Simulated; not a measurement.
C₂H₇BrSi (SMILES CC([SiH3])Br)

```xyz
11

C    -0.5972    1.2577   -0.2973
C    -0.5578   -0.2523   -0.2141
Si    0.9759   -0.9542    0.6312
Br   -0.5997   -1.0344   -2.0163
H     0.2811    1.6508   -0.8131
H    -0.6142    1.6780    0.7135
H    -1.4867    1.6062   -0.8260
H    -1.4609   -0.6392    0.2606
H     1.0384   -0.4223    2.0222
H     2.1810   -0.5125   -0.1140
H     0.9053   -2.4346    0.6740
```

Geometry: PBE0-D4/def2-TZVP.

Method: RKS PBE0-D4/def2-TZVPP.

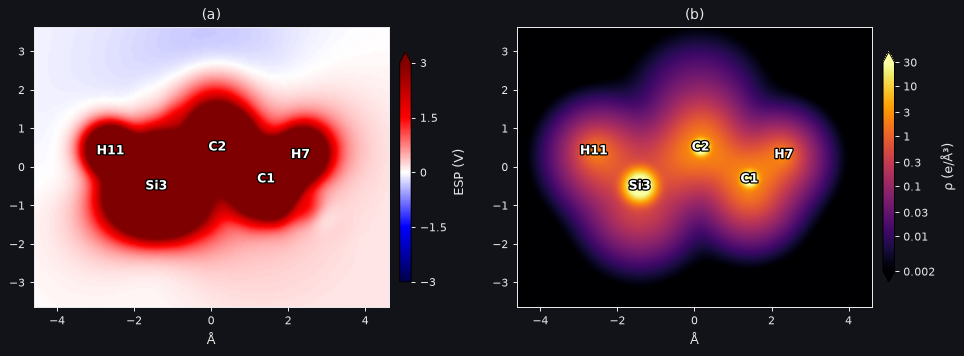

Figure 1. (a) molecular electrostatic potential; (b) total electron density on the plane of atoms C2, Si3 and H11.

Q: Read the bonding off the picture.

A: Atoms in the plane: C, Si and H. C–C (1.51 Å): ρ is about 1.7 e/Å³ halfway. C–Si (1.89 Å): ρ is about 0.96 e/Å³ halfway. C–H (1.09 Å): ρ at the midpoint is about 2 e/Å³. Si–H (1.48 Å): ρ is about 0.81 e/Å³ halfway. In this plane, outside the dense part of the molecule, the potential is most negative (−0.3 V) near Br4, which lies off the plane.

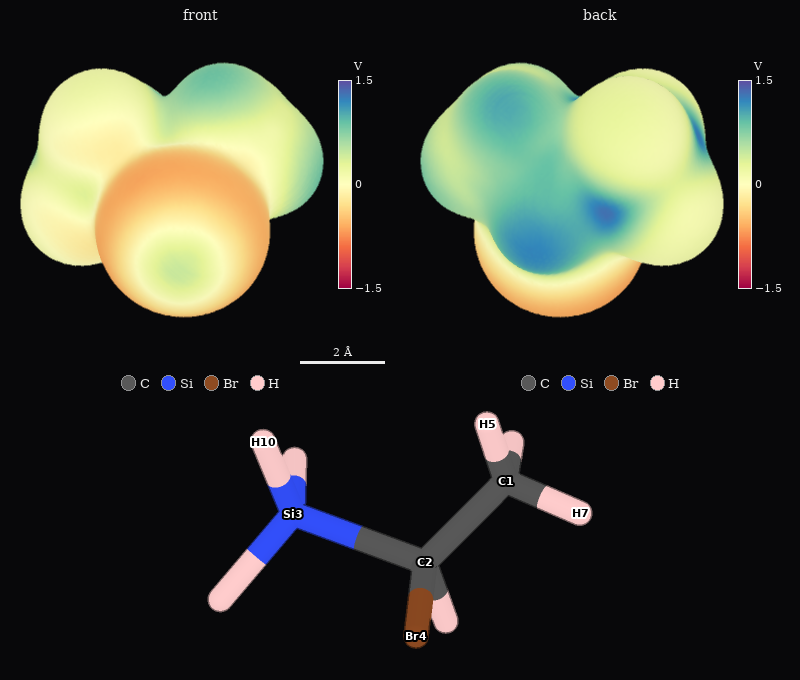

Figure 2. The electrostatic potential painted on the density surface at 0.002 e/bohr³, seen from the front and from behind; the colour scale runs from red (negative) to blue (positive). The bare structure is drawn below in the same view.

Q: Which sites attract a positive test charge, and which a negative one?

A: A positive charge is drawn to the negative regions and a negative charge to the positive ones. The most negative region (about −0.6 V, or −14 kcal/mol for a unit charge) lies over Br4, the most positive (about +1.2 V, or +28 kcal/mol for a unit charge) over Si3 and H8. Br4 shows a σ-hole: about +0.4 V, or +9 kcal/mol for a unit charge at the tip opposite its bond, against about −0.5 V, or −12 kcal/mol for a unit charge on its flanks.

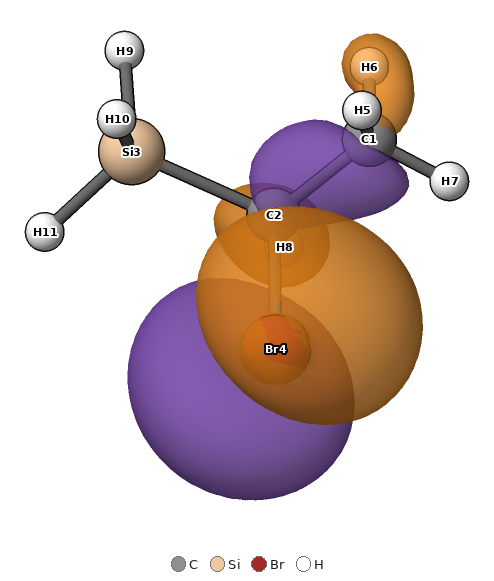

Figure 3. The HOMO−1 at ±0.08 Å⁻³ᐟ² (orange and purple are the two phases), seen across its widest extent.

Q: Describe this orbital and give its energy.

A: By Hirshfeld shares it lies mainly on Br4 (about 85 %); largely a lone pair of Br4. Its energy is −8.02 eV.

Run time: the PBE0-D4/def2-TZVPP single point behind this (11 atoms in its input) took 2.7 s of wall time on 4 threads of Intel Xeon Platinum 8488C. The command was `dft run in.yaml --threads 4 --pin off --events-out ev --progress --plain --max-ram 10444MiB`. The host was shared with other jobs. The program was a development build.
